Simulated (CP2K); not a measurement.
# Near-edge X-ray absorption of aminoacetonitrile by TDDFT, part 2 of 2

Wanted: line positions and strengths at the C K and N K edges of aminoacetonitrile.

CP2K 2026.2; core excitations of aminoacetonitrile by linear-response TDDFT with core-valence separation.

So far. Step 2 (Geometry): The optimisation converged. Bond lengths (Å): N1–C2 1.164, C2–C3 1.467, C3–N4 1.471, N–H 1.021, C–H 1.101 to 1.108. Step 4 (GW2X correction, C K edge): Against PBEh(45%) in aug-cc-pVDZ, the leading lines move by +6.70 eV (C2, to 289.08) and +6.35 eV (C3, to 291.37).

### 5. N K edge, PBEh(45%), aug-cc-pVDZ

Level of this step: core excitations by linear-response TDDFT with core-valence separation, all-electron GAPW, PBEh(45%) (CP2K).

One atom of each bonding pattern is excited: N1 (bonded to C) and N4 (bonded to C and 2 H).

run.inp reads:

```
&GLOBAL
  PROJECT mol
  RUN_TYPE ENERGY
  PRINT_LEVEL LOW
  PREFERRED_DIAG_LIBRARY SCALAPACK
&END GLOBAL
&FORCE_EVAL
  &DFT
    BASIS_SET_FILE_NAME EMSL_BASIS_SETS
    POTENTIAL_FILE_NAME POTENTIAL
    AUTO_BASIS RI_XAS MEDIUM
    CHARGE 0
    &MGRID
      CUTOFF 300
      REL_CUTOFF 50
      NGRIDS 5
    &END MGRID
    &QS
      METHOD GAPW
    &END QS
    &POISSON
      PERIODIC NONE
      PSOLVER WAVELET
    &END POISSON
    &SCF
      SCF_GUESS RESTART
      EPS_SCF 1.0E-07
      MAX_SCF 60
    &END SCF
    &XC
      &XC_FUNCTIONAL
        &HYB_GGA_XC_PBEH
          _BETA 0.45
        &END HYB_GGA_XC_PBEH
      &END XC_FUNCTIONAL
      &HF
        FRACTION 0.45
        &MEMORY
          MAX_MEMORY 4800
        &END MEMORY
      &END HF
    &END XC
    &XAS_TDP
      &DONOR_STATES
        DEFINE_EXCITED BY_INDEX
        ATOM_LIST 1 4
        STATE_TYPES 1s 1s
        N_SEARCH 4
        LOCALIZE
      &END DONOR_STATES
      TAMM_DANCOFF T
      N_EXCITED 30
      GRID N 150 200
      &KERNEL
        RI_REGION 3
        &XC_FUNCTIONAL
          &HYB_GGA_XC_PBEH
            _BETA 0.45
          &END HYB_GGA_XC_PBEH
        &END XC_FUNCTIONAL
        &EXACT_EXCHANGE
          FRACTION 0.45
        &END EXACT_EXCHANGE
      &END KERNEL
    &END XAS_TDP
    &LOCALIZE
    &END LOCALIZE
  &END DFT
  &SUBSYS
    &CELL
      ABC 13 13 13
      PERIODIC NONE
    &END CELL
    &TOPOLOGY
      &CENTER_COORDINATES
      &END CENTER_COORDINATES
    &END TOPOLOGY
    &COORD
      N     2.438018   -0.700302   -0.057779
      C     1.386750   -0.201433   -0.022252
      C     0.072354    0.443122    0.074962
      N    -1.000466   -0.440072   -0.408498
      H     0.094568    1.344034   -0.557017
      H    -0.037540    0.790439    1.121134
      H    -1.056674   -1.277775    0.173870
      H    -1.897011    0.041988   -0.324420
    &END COORD
    &KIND N
      BASIS_SET aug-cc-pVDZ
      POTENTIAL ALL
    &END KIND
    &KIND C
      BASIS_SET aug-cc-pVDZ
      POTENTIAL ALL
    &END KIND
    &KIND H
      BASIS_SET aug-cc-pVDZ
      POTENTIAL ALL
    &END KIND
  &END SUBSYS
&END FORCE_EVAL
```

The run is started by

```console
$ OMP_NUM_THREADS=2 cp2k.psmp -i run.inp -o run.out
```

Numbers of over 12 decimals in the logs are rounded to 6 here.

What it wrote:

```text
 [... SCF ...]
 Total energy:                                              -187.909272
 [...]
  # Start of calculations for donor state of type 1s for atom   1 of kind N
    The following localized MO(s) have been associated with the donor state(s)
    based on the overlap with the components of a minimal STO basis:
                                             Spin   MO index     overlap(sum)
                                                1          2          0.99379
[...]
Mulliken population analysis retricted to the associated MO(s) yields:
                                                  Spin  MO index     charge
                                                     1         1      0.996
    Calculations done:
    First singlet XAS excitation energy (eV):                397.724290
  !===========================================================================!
  !     End of TDDFPT driven X-rays absorption spectroscopy calculations      !
  !===========================================================================!
 ENERGY| Total FORCE_EVAL ( QS ) energy [hartree]           -187.909272
```

The job ended after 15 s (2 threads of Arm Neoverse V2, shared host; peak memory 1.4 GiB; 24 s of CPU time).

128 basis functions. The leading line of an atom is its first one with 35 % of the strongest within 2.5 eV of its lowest line over the strength cut. The first lines with a strength over 0.0015, states within 0.01 eV together:

```
                    atom  energy (eV)  states  strength, one atom
        N1 (bonded to C)       395.53       1              0.0546
                               395.90       1              0.0541
                               400.88       1              0.0025
                               401.20       1              0.0015
                               401.66       1              0.0067
                               401.98       1              0.0017
                               402.66       1              0.0017
N4 (bonded to C and 2 H)       397.72       1              0.0062
                               398.82       1              0.0274
                               398.90       1              0.0283
                               399.62       1              0.0044
                               399.74       1              0.0020
                               400.28       1              0.0058
                               400.94       1              0.0047
```

On this uncorrected scale the thresholds (GW2X ionisation energy less its shift, from the run below) lie at N1 400.7 and N4 400.9 eV; lines above them are discretised continuum.

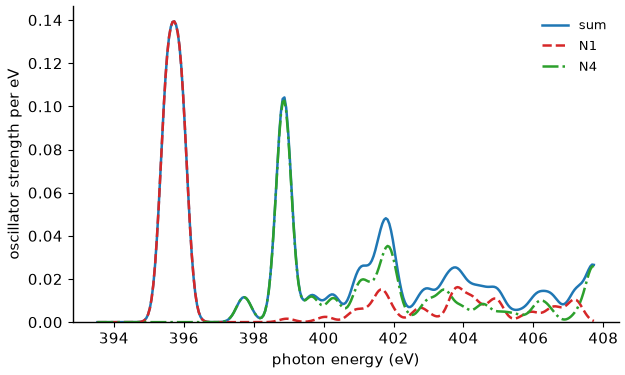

The N K spectrum of all atoms, Gaussian full width 0.5 eV.

### 6. GW2X correction, N K edge

Changed: GW2X switched on. The orbitals of the earlier run with this functional and basis are copied in, so most of the SCF is skipped.

run.inp: that of step 5 with these lines changed.

```diff
@@ -64,2 +64,4 @@
       &END KERNEL
+      &GW2X
+      &END GW2X
     &END XAS_TDP
```

What it wrote:

```text
 [... SCF ...]
 Total energy:                                              -187.909272
 [...]
  # Start of calculations for donor state of type 1s for atom   1 of kind N
    The following localized MO(s) have been associated with the donor state(s)
    based on the overlap with the components of a minimal STO basis:
                                             Spin   MO index     overlap(sum)
                                                1          2          0.99379
[...]
4                        0.000007
      Final GW2X shift for this donor MO (eV):   5.702599
    Calculations done:
    First singlet XAS excitation energy (eV):                403.426888
    Ionization potentials for XPS (GW2X):                    406.645841
  !===========================================================================!
  !     End of TDDFPT driven X-rays absorption spectroscopy calculations      !
  !===========================================================================!
 ENERGY| Total FORCE_EVAL ( QS ) energy [hartree]           -186.961849
```

It took 16 s on 2 threads; peak memory 1.4 GiB.

The closing ENERGY line (-186.962 Ha) differs from the SCF total energy (-187.909 Ha); it is printed after the GW2X step and isn't used here.

Against PBEh(45%) in aug-cc-pVDZ, the leading lines move by +5.57 eV (N1, to 401.10) and +5.70 eV (N4, to 404.52).

```
atom  GW2X shift (eV)  core ionisation energy (eV)  leading line (eV)  term value (eV)
  N1             5.56                       406.30             401.10             5.20
  N4             5.70                       406.65             404.52             2.13
```

### 7. Another functional, C K edge

Changed: functional from PBEh(45%) to BHandHLYP.

run.inp reads:

```
&GLOBAL
  PROJECT mol
  RUN_TYPE ENERGY
  PRINT_LEVEL LOW
  PREFERRED_DIAG_LIBRARY SCALAPACK
&END GLOBAL
&FORCE_EVAL
  &DFT
    BASIS_SET_FILE_NAME EMSL_BASIS_SETS
    POTENTIAL_FILE_NAME POTENTIAL
    AUTO_BASIS RI_XAS MEDIUM
    CHARGE 0
    &MGRID
      CUTOFF 300
      REL_CUTOFF 50
      NGRIDS 5
    &END MGRID
    &QS
      METHOD GAPW
    &END QS
    &POISSON
      PERIODIC NONE
      PSOLVER WAVELET
    &END POISSON
    &SCF
      SCF_GUESS ATOMIC
      EPS_SCF 1.0E-07
      MAX_SCF 60
    &END SCF
    &XC
      &XC_FUNCTIONAL
        &HYB_GGA_XC_BHANDHLYP
        &END HYB_GGA_XC_BHANDHLYP
      &END XC_FUNCTIONAL
      &HF
        FRACTION 0.5
        &MEMORY
          MAX_MEMORY 4800
        &END MEMORY
      &END HF
    &END XC
    &XAS_TDP
      &DONOR_STATES
        DEFINE_EXCITED BY_INDEX
        ATOM_LIST 2 3
        STATE_TYPES 1s 1s
        N_SEARCH 4
        LOCALIZE
      &END DONOR_STATES
      TAMM_DANCOFF T
      N_EXCITED 30
      GRID C 150 200
      &KERNEL
        RI_REGION 3
        &XC_FUNCTIONAL
          &HYB_GGA_XC_BHANDHLYP
          &END HYB_GGA_XC_BHANDHLYP
        &END XC_FUNCTIONAL
        &EXACT_EXCHANGE
          FRACTION 0.5
        &END EXACT_EXCHANGE
      &END KERNEL
    &END XAS_TDP
    &LOCALIZE
    &END LOCALIZE
  &END DFT
  &SUBSYS
    &CELL
      ABC 13 13 13
      PERIODIC NONE
    &END CELL
    &TOPOLOGY
      &CENTER_COORDINATES
      &END CENTER_COORDINATES
    &END TOPOLOGY
    &COORD
      N     2.438018   -0.700302   -0.057779
      C     1.386750   -0.201433   -0.022252
      C     0.072354    0.443122    0.074962
      N    -1.000466   -0.440072   -0.408498
      H     0.094568    1.344034   -0.557017
      H    -0.037540    0.790439    1.121134
      H    -1.056674   -1.277775    0.173870
      H    -1.897011    0.041988   -0.324420
    &END COORD
    &KIND N
      BASIS_SET aug-cc-pVDZ
      POTENTIAL ALL
    &END KIND
    &KIND C
      BASIS_SET aug-cc-pVDZ
      POTENTIAL ALL
    &END KIND
    &KIND H
      BASIS_SET aug-cc-pVDZ
      POTENTIAL ALL
    &END KIND
  &END SUBSYS
&END FORCE_EVAL
```

What it wrote:

```text
 [... SCF ...]
 Total energy:                                              -188.005329
 [...]
  # Start of calculations for donor state of type 1s for atom   2 of kind C
    The following localized MO(s) have been associated with the donor state(s)
    based on the overlap with the components of a minimal STO basis:
                                             Spin   MO index     overlap(sum)
                                                1          4          0.99711
[...]
Mulliken population analysis retricted to the associated MO(s) yields:
                                                  Spin  MO index     charge
                                                     1         3      0.993
    Calculations done:
    First singlet XAS excitation energy (eV):                287.182913
  !===========================================================================!
  !     End of TDDFPT driven X-rays absorption spectroscopy calculations      !
  !===========================================================================!
 ENERGY| Total FORCE_EVAL ( QS ) energy [hartree]           -188.005329
```

The job ended after 53 s (2 threads; peak memory 1.4 GiB; 86 s of CPU time).

Against PBEh(45%) in aug-cc-pVDZ, the leading lines move by +2.06 eV (C2, to 284.44) and +2.16 eV (C3, to 287.18); the strength of C2's goes from 0.0520 to 0.0558. The next line of C2 over the strength cut lies 0.14 eV higher, against 0.19.

### 8. Another functional, N K edge

Changed: functional from PBEh(45%) to PBE.

run.inp: that of step 5 with these lines changed.

```diff
@@ -25,3 +25,3 @@
     &SCF
-      SCF_GUESS RESTART
+      SCF_GUESS ATOMIC
       EPS_SCF 1.0E-07
@@ -31,12 +31,5 @@
       &XC_FUNCTIONAL
-        &HYB_GGA_XC_PBEH
-          _BETA 0.45
-        &END HYB_GGA_XC_PBEH
+        &PBE
+        &END PBE
       &END XC_FUNCTIONAL
-      &HF
-        FRACTION 0.45
-        &MEMORY
-          MAX_MEMORY 4800
-        &END MEMORY
-      &END HF
     &END XC
@@ -56,9 +49,5 @@
         &XC_FUNCTIONAL
-          &HYB_GGA_XC_PBEH
-            _BETA 0.45
-          &END HYB_GGA_XC_PBEH
+          &PBE
+          &END PBE
         &END XC_FUNCTIONAL
-        &EXACT_EXCHANGE
-          FRACTION 0.45
-        &END EXACT_EXCHANGE
       &END KERNEL
```

What it wrote:

```text
 [... SCF ...]
 Total energy:                                              -187.889971
 [...]
  # Start of calculations for donor state of type 1s for atom   1 of kind N
    The following localized MO(s) have been associated with the donor state(s)
    based on the overlap with the components of a minimal STO basis:
                                             Spin   MO index     overlap(sum)
                                                1          2          0.99075
[...]
Mulliken population analysis retricted to the associated MO(s) yields:
                                                  Spin  MO index     charge
                                                     1         1      0.994
    Calculations done:
    First singlet XAS excitation energy (eV):                380.343422
  !===========================================================================!
  !     End of TDDFPT driven X-rays absorption spectroscopy calculations      !
  !===========================================================================!
 ENERGY| Total FORCE_EVAL ( QS ) energy [hartree]           -187.889971
```

It took 40 s on 2 threads; peak memory 1.1 GiB.

Against PBEh(45%) in aug-cc-pVDZ, the leading line moves by -15.63 eV, to 379.90 eV; the strength of N1's goes from 0.0546 to 0.0083, so the two may not be the same state. For N4 the rule picks another line of the list in the two runs, so no shift is given. The next line of N1 over the strength cut lies 0.88 eV higher, against 0.37.

### 9. Another basis, C K edge

Changed: basis from aug-cc-pVDZ to aug-pc-1.

run.inp reads:

```
&GLOBAL
  PROJECT mol
  RUN_TYPE ENERGY
  PRINT_LEVEL LOW
  PREFERRED_DIAG_LIBRARY SCALAPACK
&END GLOBAL
&FORCE_EVAL
  &DFT
    BASIS_SET_FILE_NAME EMSL_BASIS_SETS
    POTENTIAL_FILE_NAME POTENTIAL
    AUTO_BASIS RI_XAS MEDIUM
    CHARGE 0
    &MGRID
      CUTOFF 300
      REL_CUTOFF 50
      NGRIDS 5
    &END MGRID
    &QS
      METHOD GAPW
    &END QS
    &POISSON
      PERIODIC NONE
      PSOLVER WAVELET
    &END POISSON
    &SCF
      SCF_GUESS ATOMIC
      EPS_SCF 1.0E-07
      MAX_SCF 60
    &END SCF
    &XC
      &XC_FUNCTIONAL
        &HYB_GGA_XC_PBEH
          _BETA 0.45
        &END HYB_GGA_XC_PBEH
      &END XC_FUNCTIONAL
      &HF
        FRACTION 0.45
        &MEMORY
          MAX_MEMORY 4800
        &END MEMORY
      &END HF
    &END XC
    &XAS_TDP
      &DONOR_STATES
        DEFINE_EXCITED BY_INDEX
        ATOM_LIST 2 3
        STATE_TYPES 1s 1s
        N_SEARCH 4
        LOCALIZE
      &END DONOR_STATES
      TAMM_DANCOFF T
      N_EXCITED 30
      GRID C 150 200
      &KERNEL
        RI_REGION 3
        &XC_FUNCTIONAL
          &HYB_GGA_XC_PBEH
            _BETA 0.45
          &END HYB_GGA_XC_PBEH
        &END XC_FUNCTIONAL
        &EXACT_EXCHANGE
          FRACTION 0.45
        &END EXACT_EXCHANGE
      &END KERNEL
    &END XAS_TDP
    &LOCALIZE
    &END LOCALIZE
  &END DFT
  &SUBSYS
    &CELL
      ABC 13 13 13
      PERIODIC NONE
    &END CELL
    &TOPOLOGY
      &CENTER_COORDINATES
      &END CENTER_COORDINATES
    &END TOPOLOGY
    &COORD
      N     2.438018   -0.700302   -0.057779
      C     1.386750   -0.201433   -0.022252
      C     0.072354    0.443122    0.074962
      N    -1.000466   -0.440072   -0.408498
      H     0.094568    1.344034   -0.557017
      H    -0.037540    0.790439    1.121134
      H    -1.056674   -1.277775    0.173870
      H    -1.897011    0.041988   -0.324420
    &END COORD
    &KIND N
      BASIS_SET aug-pc-1
      POTENTIAL ALL
    &END KIND
    &KIND C
      BASIS_SET aug-pc-1
      POTENTIAL ALL
    &END KIND
    &KIND H
      BASIS_SET aug-pc-1
      POTENTIAL ALL
    &END KIND
  &END SUBSYS
&END FORCE_EVAL
```

What it wrote:

```text
 [... SCF ...]
 Total energy:                                              -187.856263
 [...]
  # Start of calculations for donor state of type 1s for atom   2 of kind C
    The following localized MO(s) have been associated with the donor state(s)
    based on the overlap with the components of a minimal STO basis:
                                             Spin   MO index     overlap(sum)
                                                1          4          0.99237
[...]
Mulliken population analysis retricted to the associated MO(s) yields:
                                                  Spin  MO index     charge
                                                     1         3      0.996
    Calculations done:
    First singlet XAS excitation energy (eV):                284.772145
  !===========================================================================!
  !     End of TDDFPT driven X-rays absorption spectroscopy calculations      !
  !===========================================================================!
 ENERGY| Total FORCE_EVAL ( QS ) energy [hartree]           -187.856263
```

Run time: 50 s. Hardware: 2 threads; peak memory 1.4 GiB.

Against PBEh(45%) in aug-cc-pVDZ, the leading lines move by -0.30 eV (C2, to 282.08) and -0.25 eV (C3, to 284.77); the strength of C2's goes from 0.0520 to 0.0550.

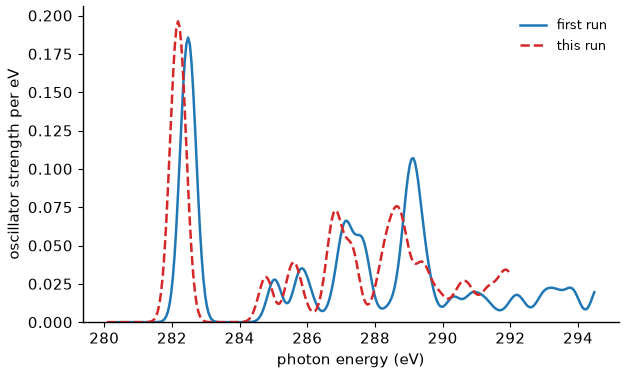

This run beside the first.

### 10. Another basis, N K edge

Changed: basis from aug-cc-pVDZ to pc-2.

run.inp: that of step 5 with these lines changed.

```diff
@@ -25,3 +25,3 @@
     &SCF
-      SCF_GUESS RESTART
+      SCF_GUESS ATOMIC
       EPS_SCF 1.0E-07
@@ -88,3 +88,3 @@
     &KIND N
-      BASIS_SET aug-cc-pVDZ
+      BASIS_SET pc-2
       POTENTIAL ALL
@@ -92,3 +92,3 @@
     &KIND C
-      BASIS_SET aug-cc-pVDZ
+      BASIS_SET pc-2
       POTENTIAL ALL
@@ -96,3 +96,3 @@
     &KIND H
-      BASIS_SET aug-cc-pVDZ
+      BASIS_SET pc-2
       POTENTIAL ALL
```

What it wrote:

```text
 [... SCF ...]
 Total energy:                                              -187.954412
 [...]
  # Start of calculations for donor state of type 1s for atom   1 of kind N
    The following localized MO(s) have been associated with the donor state(s)
    based on the overlap with the components of a minimal STO basis:
                                             Spin   MO index     overlap(sum)
                                                1          2          0.99881
[...]
Mulliken population analysis retricted to the associated MO(s) yields:
                                                  Spin  MO index     charge
                                                     1         1      0.999
    Calculations done:
    First singlet XAS excitation energy (eV):                397.460879
  !===========================================================================!
  !     End of TDDFPT driven X-rays absorption spectroscopy calculations      !
  !===========================================================================!
 ENERGY| Total FORCE_EVAL ( QS ) energy [hartree]           -187.954412
```

Elapsed: 58 s, on 2 threads; peak memory 1.7 GiB; 95 s of CPU time.

Against PBEh(45%) in aug-cc-pVDZ, the leading lines move by -0.48 eV (N1, to 395.05) and -0.29 eV (N4, to 398.53); the strength of N1's goes from 0.0546 to 0.0578.

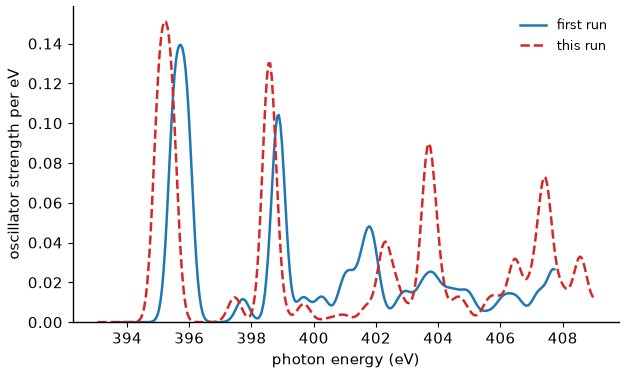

This run beside the first.

### 11. The C K edge level by level

```
           level  exact exchange (%)  C2 (eV)  C3 (eV)
       PBEh(45%)                  45   282.38   285.02
       BHandHLYP                  50   284.44   287.18
PBEh(45%) + GW2X                  45   289.08   291.37
```

Leading lines.

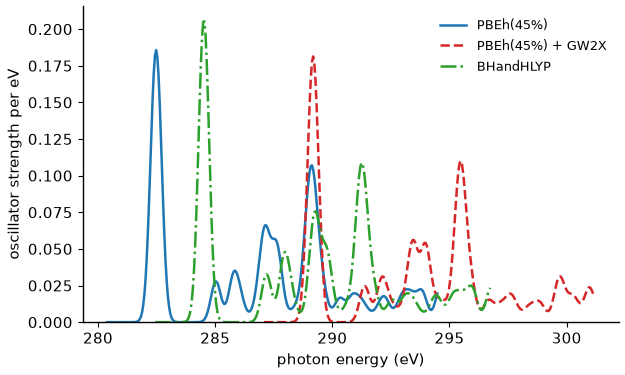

The spectrum at each level.

### 12. The N K edge level by level

```
           level  exact exchange (%)  N1 (eV)  N4 (eV)
             PBE                   0   379.90   381.17
       PBEh(45%)                  45   395.53  398.82*
PBEh(45%) + GW2X                  45   401.10  404.52*
```

Leading lines; a star marks one with a weaker line over the strength cut below it.

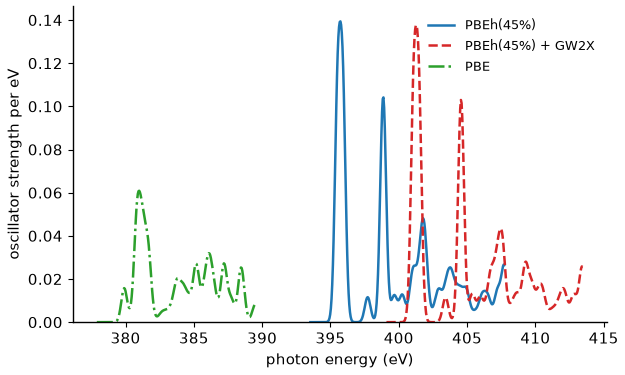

The spectrum at each level.

### 13. What came out

```json
{"C 1s ionisation energy, PBEh(45%) + GW2X": "C2 293.96 and C3 294.60 eV", "N 1s ionisation energy, PBEh(45%) + GW2X": "N1 406.30 and N4 406.65 eV", "C K edge, leading lines, PBEh(45%) + GW2X": "C2 289.08 eV and C3 291.37 eV", "N K edge, leading lines, PBEh(45%) + GW2X": "N1 401.10 eV and N4 404.52 eV"}
```

In words: At the C K edge the leading line of C2 moves from 282.4 eV (PBEh(45%)) to 284.4 eV (BHandHLYP); with GW2X it lies at 289.1 eV (PBEh(45%)). At PBEh(45%) + GW2X the leading lines run from C2 (bonded to C and N) to C3 (bonded to C, N and 2 H) over 2.29 eV. At the N K edge the leading line of N1 moves from 379.9 eV (PBE) to 395.5 eV (PBEh(45%)); with GW2X it lies at 401.1 eV (PBEh(45%)). At PBEh(45%) + GW2X the leading lines run from N1 (bonded to C) to N4 (bonded to C and 2 H) over 3.42 eV. Lines are vertical, at one geometry, with no vibrational structure. GW2X ionisation energies and lines can be off by 1 to 2 eV either way, and a good line position may hide errors that cancel. These values hold no scalar relativity, about 0.1 eV for C 1s. Rydberg lines, and the discretised continuum above threshold, depend on the basis and the box.

[Banner, clock and machine lines of the logs are left out without a mark of their own.]

[Logs are printed without paths, hosts, clocks, repeated set-up lines and the standing remarks that a program may print on its own settings, such as how far it seeks lower states.]

[Hosts, paths, dates, database ids (printed as entryN), source tags and the programs' standing remarks are cut or masked in the printed files.]
